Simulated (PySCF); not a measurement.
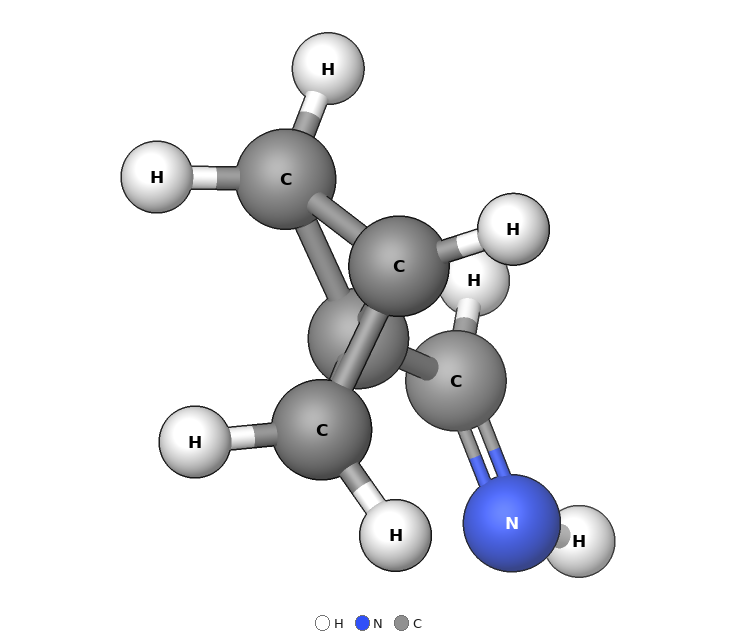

The computed structure is the end point of a GFN2-xTB optimisation. No frequency run is at hand to confirm it as a minimum. Level of theory: B3LYP/def2-SVPD, gas phase (PySCF 2.14.0). Excitations: vertical, linear response.

### Give the brightest of the 8 lowest singlets at this level.

5.78 eV.

### What is the lowest vertical singlet excitation?

5.02 eV.

### Estimate the dipole moment.

1.99 D.

### What is the mean static polarisability?

65.7 bohr³.

Timing: the TDDFT B3LYP/def2-SVPD run behind this (13 atoms in its input) took 18 s on one thread (processor not recorded).
